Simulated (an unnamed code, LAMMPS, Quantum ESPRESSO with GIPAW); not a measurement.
# NMR parameters of a model of borosilicate glass, Si5B4Li4O18, part 3 of 3

LAMMPS, the unnamed code and Quantum ESPRESSO with GIPAW; PBE.

So far. Step 3 (Field gradients): The largest coupling is 7.1 MHz, on O17 (bridging B-O-Si).

## Step 5: GIPAW: job nmr

Level of this step: DFT, PBE, plane-wave PAW (pslibrary 1.0.0 recipes), scalar-relativistic, GIPAW shieldings (Quantum ESPRESSO with GIPAW).

Linear response to a magnetic field of long wavelength gives the induced current, and from it the shielding tensor of every atom at once.

nmr.in reads:

```
&inputgipaw
  job = 'nmr'
  prefix = 'x'
  tmp_dir = './tmp/'
  restart_mode = 'from_scratch'
  verbosity = 'low'
  q_gipaw = 0.01
  spline_ps = .true.
  conv_threshold = 1.0d-12
  use_nmr_macroscopic_shape = .false.
  pawproj(1) = .true.
  pawproj(2) = .true.
  pawproj(3) = .true.
  pawproj(4) = .true.
/
```

Started as:

```bash
mpirun -np 4 gipaw.x -in nmr.in > nmr.out
```

Log:

```text
[banner, memory and clock lines left out]
[a note of our patched build left out]

     Parallelizing q-star over 1 images

     IMPORTANT: XC functional enforced from input :
     Exchange-correlation= PBE
                           (   1   4   3   4   0   0   0)
     Any further DFT definition will be discarded
     Please, verify this is what you really want

     Check: negative core charge=   -0.000004

     negative rho (up, down):  1.387E-04 0.000E+00
[...]
alpha_pv=     87.4523 eV

     spline_ps is .false., expect some extrapolation errors

     q-space interpolation up to    60.00 Rydberg

     GIPAW job: nmr
     NMR macroscopic correction: no
[...]
Computing the magnetic susceptibility     isolve=0    ethr=  0.1000E-11
     Starting from scratch
     k-point #    1 of     4      pool #  1
[...]
End of magnetic susceptibility calculation

     f-sum rule (1st term):
          -138.7690         -0.0067         -0.0270
            -0.0067       -138.8155         -0.0165
            -0.0264         -0.0172       -138.7541

     f-sum rule (2nd term):
            -2.9252          0.0060          0.0264
             0.0064         -2.9041          0.0162
             0.0257          0.0165         -2.9385

     f-sum rule (should be  -141.7243):
          -141.6942         -0.0006         -0.0006
            -0.0004       -141.7197         -0.0003
            -0.0007         -0.0007       -141.6926

[... susceptibilities left out ...]
     Contributions to the NMR chemical shifts: -------------------------------

     Macroscopic shape contribution in ppm:                    0.00
             0.0000          0.0000          0.0000
             0.0000          0.0000          0.0000
             0.0000          0.0000          0.0000

     Core contribution in ppm:

     Atom  1  Si  pos: (  0.144613  0.607144  0.852804)  core sigma:         837.79
     Atom  2  Si  pos: (  0.128518  0.021976  0.910592)  core sigma:         837.79
     Atom  3  Si  pos: (  0.523167  0.724788  0.022295)  core sigma:         837.79
     Atom  4  Si  pos: (  0.831926  0.450546  0.102353)  core sigma:         837.79
     Atom  5  Si  pos: (  0.483895  0.995110  0.346585)  core sigma:         837.79
     Atom  6  B   pos: (  0.622320  0.801605  0.635840)  core sigma:         165.26
     Atom  7  B   pos: (  0.822296  0.194893  0.410716)  core sigma:         165.26
     Atom  8  B   pos: (  0.135215  0.083407  0.316887)  core sigma:         165.26
     Atom  9  B   pos: (  0.818613  0.213079  0.766682)  core sigma:         165.26
     Atom 10  Li  pos: (  0.883483  0.513750  0.531112)  core sigma:           0.00
     Atom 11  Li  pos: (  0.458603  0.311808  0.920459)  core sigma:           0.00
     Atom 12  Li  pos: (  0.959814  0.894583  0.592459)  core sigma:           0.00
     Atom 13  Li  pos: (  0.203669  0.263849  0.617506)  core sigma:           0.00
     Atom 14  O   pos: (  0.086407  0.028433  0.148028)  core sigma:         271.07
     Atom 15  O   pos: (  1.003848  0.097444  0.439692)  core sigma:         271.07
     Atom 16  O   pos: (  0.866193  0.358130  0.300197)  core sigma:         271.07
     Atom 17  O   pos: (  0.682488  0.087974  0.325602)  core sigma:         271.07
     Atom 18  O   pos: (  0.763557  0.262412  0.595888)  core sigma:         271.07
[...]
Atom 31  O   pos: (  0.354652  0.568392  0.935474)  core sigma:         271.07

     Bare contribution in ppm:

     Atom  1  Si  pos: (  0.144613  0.607144  0.852804)  bare sigma:         -25.69
[...]
Atom  2  Si  pos: (  0.128518  0.021976  0.910592)  bare sigma:         -25.65
[...]
Atom  3  Si  pos: (  0.523167  0.724788  0.022295)  bare sigma:         -25.85
[...]
Atom  4  Si  pos: (  0.831926  0.450546  0.102353)  bare sigma:         -25.54
[...]
Atom  7  B   pos: (  0.822296  0.194893  0.410716)  Total sigma:          89.04
[...]
B       7    anisotropy:      9.16    eta:    0.3397
[...]
Atom  8  B   pos: (  0.135215  0.083407  0.316887)  Total sigma:          73.01
[...]
B       8    anisotropy:      9.00    eta:    0.7301
[...]
Atom  9  B   pos: (  0.818613  0.213079  0.766682)  Total sigma:          74.15
[...]
B       9    anisotropy:     17.97    eta:    0.7100
[...]
Atom 10  Li  pos: (  0.883483  0.513750  0.531112)  Total sigma:          81.97
[...]
Li     10    anisotropy:    -11.66    eta:    0.5747
[...]
Atom 11  Li  pos: (  0.458603  0.311808  0.920459)  Total sigma:          82.06
[...]
Li     11    anisotropy:     14.80    eta:    0.9389
[...]
Atom 12  Li  pos: (  0.959814  0.894583  0.592459)  Total sigma:          81.82
[...]
Li     12    anisotropy:     10.45    eta:    0.9352
[...]
Atom 13  Li  pos: (  0.203669  0.263849  0.617506)  Total sigma:          81.86
[...]
Li     13    anisotropy:     -9.65    eta:    0.4966
[...]
Atom 14  O   pos: (  0.086407  0.028433  0.148028)  Total sigma:         170.49
[...]
O      14    anisotropy:   -114.13    eta:    0.4970
[...]
Atom 15  O   pos: (  1.003848  0.097444  0.439692)  Total sigma:         163.88
[...]
O      15    anisotropy:   -114.42    eta:    0.3947
[...]
Atom 16  O   pos: (  0.866193  0.358130  0.300197)  Total sigma:         202.18
[...]
O      16    anisotropy:     67.40    eta:    0.4576
[...]
Atom 17  O   pos: (  0.682488  0.087974  0.325602)  Total sigma:         204.58
[...]
O      17    anisotropy:     62.05    eta:    0.1401
[...]
Atom 18  O   pos: (  0.763557  0.262412  0.595888)  Total sigma:         152.01
[...]
O      18    anisotropy:   -123.04    eta:    0.6637
[...]
Atom 19  O   pos: (  0.440435  0.871084  0.166149)  Total sigma:         211.50
[...]
O      19    anisotropy:     73.98    eta:    0.0783
[...]
Atom 20  O   pos: (  0.740416  0.306099  0.916089)  Total sigma:         184.89
[...]
O      20    anisotropy:    -87.37    eta:    0.7906
[...]
Atom 21  O   pos: (  0.019908  0.558405  0.045055)  Total sigma:         202.44
[...]
O      21    anisotropy:     78.95    eta:    0.0773
[...]
Atom 22  O   pos: (  0.773906  0.735140  0.563886)  Total sigma:         150.98
[...]
O      22    anisotropy:   -169.19    eta:    0.8281
[...]
Atom 23  O   pos: (  0.285271  0.154823  0.845441)  Total sigma:         206.30
[...]
O      23    anisotropy:     80.34    eta:    0.0910
[...]
Atom 24  O   pos: (  0.670853  0.600040  0.131090)  Total sigma:         201.25
[...]
O      24    anisotropy:     82.64    eta:    0.2419
[...]
Atom 25  O   pos: (  0.479259  0.877658  0.533933)  Total sigma:         173.84
[...]
O      25    anisotropy:    -84.75    eta:    0.5803
[...]
Atom 26  O   pos: (  0.107557  0.496787  0.670693)  Total sigma:         208.75
[...]
O      26    anisotropy:     47.74    eta:    0.1699
[...]
Atom 27  O   pos: (  0.595945  0.814687  0.825488)  Total sigma:         184.93
[...]
O      27    anisotropy:    -90.01    eta:    0.8742
[...]
Atom 28  O   pos: (  0.314279  0.111084  0.373887)  Total sigma:         180.33
[...]
O      28    anisotropy:   -107.67    eta:    0.4897
[...]
Atom 29  O   pos: (  0.935208  0.070342  0.796231)  Total sigma:         165.28
[...]
O      29    anisotropy:   -112.58    eta:    0.8095
[...]
Atom 30  O   pos: (  0.127689  0.831031  0.822125)  Total sigma:         205.84
[...]
O      30    anisotropy:     83.04    eta:    0.0856
[...]
Atom 31  O   pos: (  0.354652  0.568392  0.935474)  Total sigma:         197.61
[...]
O      31    anisotropy:     67.27    eta:    0.1713
[...]
```

This build of gipaw.x prints that it isn't audited and that its numbers are no references by themselves.

The f-sum rule, a check on cutoff and mesh, is missed by at most 0.032 electrons on its diagonal, or 0.001 an atom.

## Step 6: Sites, surroundings and shifts

To read the numbers as a spectroscopist would, each atom is sorted by its first and second neighbours.

Shifts follow from reference lines fitted to measured solids with this functional and these files. 29Si: δ = (307.6 − σ) / 1.246, zero at TMS, fitted to 11 measured sites in Al2Si2O5(OH)4, Al2SiO5, BaSiO3, Li2Si2O5, LiAlSi2O6, Mg3Si4O10(OH)2, Na2Si2O5, SiO2 and SrLi2SiO4 and others, with a scatter of 1.4 ppm (standard error over the points kept); 11B: δ = (94.1 − σ) / 0.982, zero at BF3·OEt2, fitted to 4 measured sites in BN, Ca(BH4)2, CaB2Si2O8 and Na2Al2B2O7, with a scatter of 0.19 ppm (standard error over the points kept); 7Li: δ = (88.02 − σ), zero at aqueous Li+, fitted to 7 measured sites in Li2CO3, Li2O, Li2S, Li2Si2O5, Li3PO4, LiF and SrLi2SiO4, with a scatter of 0.56 ppm (standard error over the points kept); 17O: δ = (263.5 − σ) / 1.182, zero at liquid water, fitted to 7 measured sites in Al2O3, Li2SO4·H2O, MgO, Na2Si2O5 and SiO2, with a scatter of 5.0 ppm (standard error over the points kept). Those crystals were relaxed in atoms and cell by the unnamed code on the PAW set used for this model (soft_1). The σ that goes into the lines is σ_iso plus the shape term of a spherical sample, 6.8 ppm here. The silicon line rests on four-coordinate oxides alone. NaBH4 (an ordered model of a disordered phase, 8 ppm off the line) was left out of the boron fit.

The shieldings hold no macroscopic shape term. Neighbours count within bond cut-offs, each next neighbour once, also across a shared edge; Qn counts bridges to any network cation, and angles are those at anions between two network cations; modifiers count anions within a fixed reach (Li 2.6, Na and Ca 3.0, Sr 3.2, Ba 3.4, K 3.45 Å to O), and bonds to H stay out of an anion's mean; (×n) marks like atoms. Qn is a tetrahedron with n bridging anions; a number in brackets is a coordination number. C_Q is for 11B, 7Li and 17O.

```
atom       surroundings         further  mean bond (Å)  bridge angle (°)  σ_iso (ppm)  span (ppm)  δ_iso (ppm)  C_Q (MHz)   η_Q
 Si1                 Q3       next 3 Si          1.645               143        418.6       123.7        -94.6          -     -
 Si2                 Q3  next 2 B, 1 Si          1.636               147        427.2       133.2       -101.5          -     -
 Si3                 Q4  next 1 B, 3 Si          1.627               141        431.2        31.9       -104.7          -     -
 Si4                 Q4  next 2 B, 2 Si          1.635               142        431.3        52.2       -104.8          -     -
 Si5                 Q4  next 3 B, 1 Si          1.637               138        427.0        43.8       -101.3          -     -
  B6               B[3]       next 2 Si          1.379               137         73.4        60.7         14.2       2.46  0.55
  B7               B[4]  next 2 B, 2 Si          1.488               136         89.0        10.2         -1.8       0.36  0.98
  B8               B[3]  next 1 B, 2 Si          1.375               134         73.0        11.2         14.5       2.54  0.16
  B9               B[3]  next 1 B, 2 Si          1.382               136         74.2        22.2         13.4       2.42  0.30
Li10              Li[4]               -          1.971                 -        81.97        13.9        -0.77     -0.230  0.71
Li11              Li[3]               -          1.968                 -        82.06        19.4        -0.86     -0.328  0.77
Li12              Li[4]               -          1.999                 -        81.82        13.7        -0.62      0.242  0.88
Li13              Li[4]               -          2.080                 -        81.86        11.2        -0.65     -0.268  0.68
 O14    bridging B-O-Si               -          1.491               146        170.5       133.0         72.9      -6.19  0.56
 O15     bridging B-O-B       near 2 Li          1.453               125        163.9       129.5         78.5      -5.89  0.61
 O16    bridging B-O-Si       near 1 Li          1.551               143        202.2        77.7         46.1      -6.77  0.40
 O17    bridging B-O-Si               -          1.522               146        204.6        65.0         44.1      -7.07  0.10
 O18     bridging B-O-B       near 1 Li          1.437               131        152.0       150.3         88.6      -6.07  0.29
 O19   bridging Si-O-Si               -          1.630               145        211.5        75.9         38.2      -6.19  0.23
 O20    bridging B-O-Si       near 1 Li          1.543               134        184.9       110.4         60.8      -6.12  0.82
 O21   bridging Si-O-Si               -          1.635               148        202.4        81.0         45.9      -6.19  0.10
 O22   non-bridging B-O       near 2 Li          1.324                 -        151.0       215.9         89.5       4.84  0.34
 O23  non-bridging Si-O       near 2 Li          1.581                 -        206.3        82.8         42.6      -3.41  0.34
 O24   bridging Si-O-Si               -          1.627               143        201.3        89.3         46.9      -5.85  0.09
 O25    bridging B-O-Si               -          1.513               130        173.8       101.1         70.1      -5.89  0.53
 O26  non-bridging Si-O       near 2 Li          1.586                 -        208.7        50.4         40.6      -3.27  0.13
 O27    bridging B-O-Si               -          1.504               145        184.9       116.2         60.7      -6.59  0.60
 O28    bridging B-O-Si       near 1 Li          1.535               130        180.3       125.2         64.6      -5.77  0.72
 O29    bridging B-O-Si       near 1 Li          1.522               144        165.3       143.0         77.4      -6.31  0.62
 O30   bridging Si-O-Si       near 1 Li          1.658               152        205.8        85.4         43.0      -6.21  0.35
 O31   bridging Si-O-Si       near 1 Li          1.669               130        197.6        71.1         50.0      -5.08  0.72
```

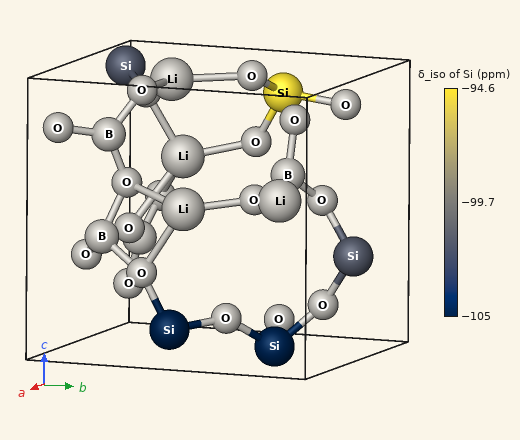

The Si atoms coloured by δ_iso. Bonds to atoms that aren't drawn are left out.

Gathered by surroundings (P_Q = |C_Q| (1 + η²/3)^½):

```
nucleus       surroundings  atoms  scale  mean (ppm)       range (ppm)  mean P_Q (MHz)
   29Si                 Q3      2  δ_iso       -98.0   -101.5 to -94.6               -
   29Si                 Q4      3  δ_iso      -103.6  -104.8 to -101.3               -
    11B               B[3]      3  δ_iso        14.0      13.4 to 14.5            2.53
    11B               B[4]      1  δ_iso        -1.8                 -            0.42
    7Li              Li[4]      3  δ_iso       -0.68    -0.77 to -0.62           0.269
    7Li              Li[3]      1  δ_iso       -0.86                 -           0.359
    17O   non-bridging B-O      1  δ_iso        89.5                 -            4.93
    17O     bridging B-O-B      2  δ_iso        83.6      78.5 to 88.6            6.20
    17O    bridging B-O-Si      8  δ_iso        62.1      44.1 to 77.4            6.67
    17O   bridging Si-O-Si      5  δ_iso        44.8      38.2 to 50.0            6.03
    17O  non-bridging Si-O      2  δ_iso        41.6      40.6 to 42.6            3.38
```

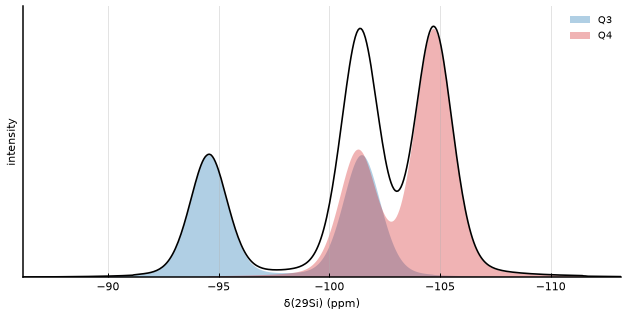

Simulated spectrum: 29Si MAS at 12.5 kHz, 7.05 T (59.7 MHz), lines broadened by 2 ppm; rigid lattice, with dipolar and J couplings left out. Well-separated maxima, weaker and overlapping ones left out (ppm: height): -94.6: 0.49, -101.4: 0.99, -104.7: 1.00.

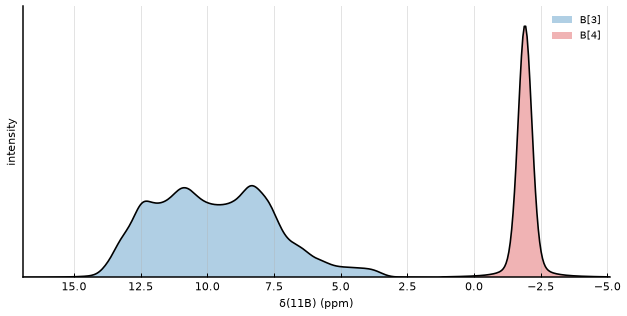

Simulated spectrum: 11B fast MAS, 14.1 T (192.6 MHz), central transition to second order, lines broadened by 0.6 ppm; rigid lattice, with dipolar and J couplings and satellite transitions left out. Well-separated maxima, weaker and overlapping ones left out (ppm: height): 10.9: 0.36, 8.3: 0.37, -1.9: 1.00.

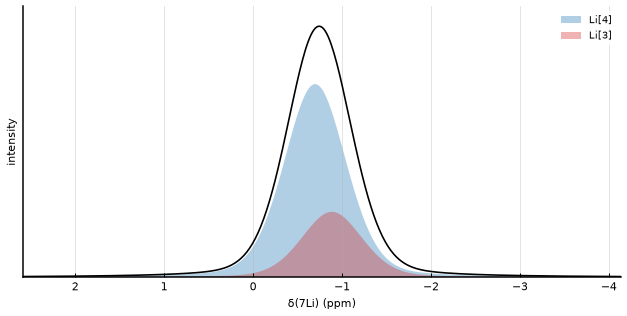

Simulated spectrum: 7Li fast MAS, 20 T (331.0 MHz), central transition to second order, lines broadened by 0.8 ppm; rigid lattice, with dipolar and J couplings and satellite transitions left out. Well-separated maxima, weaker and overlapping ones left out (ppm: height): -0.75: 1.00.

## Step 7: What came out

| Property | Result |
| --- | --- |
| non-bridging anions per network cation | 0.33 |
| share of four-coordinate boron | 1 of 4 |
| 29Si in Q3 | 2 atoms, mean δ_iso -98.0 ppm |
| 29Si in Q4 | 3 atoms, mean δ_iso -103.6 ppm |
| 11B, B with 3 neighbours | 3 atoms, mean δ_iso 14.0 ppm, mean P_Q 2.53 MHz |
| 11B, B with 4 neighbours | 1 atom, mean δ_iso -1.8 ppm, mean P_Q 0.42 MHz |
| 7Li, Li with 4 neighbours | 3 atoms, mean δ_iso -0.68 ppm, mean P_Q 0.27 MHz |
| 7Li, Li with 3 neighbours | 1 atom, mean δ_iso -0.86 ppm, mean P_Q 0.36 MHz |
| 17O, non-bridging B-O | 1 atom, mean δ_iso 89.5 ppm, mean P_Q 4.93 MHz |
| 17O, bridging B-O-B | 2 atoms, mean δ_iso 83.6 ppm, mean P_Q 6.20 MHz |
| 17O, bridging B-O-Si | 8 atoms, mean δ_iso 62.1 ppm, mean P_Q 6.67 MHz |
| 17O, bridging Si-O-Si | 5 atoms, mean δ_iso 44.8 ppm, mean P_Q 6.03 MHz |
| 17O, non-bridging Si-O | 2 atoms, mean δ_iso 41.6 ppm, mean P_Q 3.38 MHz |

The 31 atoms fall into 11 classes of surroundings; 29Si covers δ_iso -104.8 to -94.6 ppm over Q3 and Q4. The mean 29Si shift falls with the number of bridging anions, by 6 ppm per bridge from Q3 to Q4, the order on which Qn assignments rest, though the sites also differ in their next neighbours, which move the shift too. Higher coordination shields B: the mean shift drops by 16 ppm for each further neighbour, judged on single atoms in some classes. Planar BO3 has the far larger coupling (P_Q 2.5 against 0.4 MHz), which broadens its line and pulls it towards the narrow BO4 line, the more so the weaker the magnet. Non-bridging oxygens have smaller couplings than bridging ones (mean P_Q 3.9 against 6.4 MHz), as their bonds to the modifiers are more ionic. The cell shrank by 1.1 % in volume. Not shown: 1 further run without a result: gipaw.x (a loose SCF threshold) reached its time limit. The shares of structural units belong to this one small cell, cooled at 20 K/ps, and are not those of a real glass; strain and the lack of motion tend to raise C_Q of tetrahedral and modifier sites. In tests on four oxide crystals this set-up gave field gradients 4 to 9 % above those of a second PAW code at oxygen, and 6 % below at Al in corundum. The k mesh (2×2×2, shifted) is coarse and was not converged for this cell.

[Banner, clock, file and message-heading lines were taken out of the pw.x and gipaw.x logs.]

[Logs are printed without paths, hosts, clocks, repeated set-up lines and the standing remarks that a program may print on its own settings, such as how far it seeks lower states.]

[Hosts, paths, dates, database ids (printed as entryN), source tags and the programs' standing remarks are cut or masked in the printed files.]

[Where a shifted k mesh is named, it is that of the shielding runs; field gradients and relaxations by the unnamed code can have run on the unshifted mesh.]

[This study's Quantum ESPRESSO runs used a patched development version (8.0dev).]
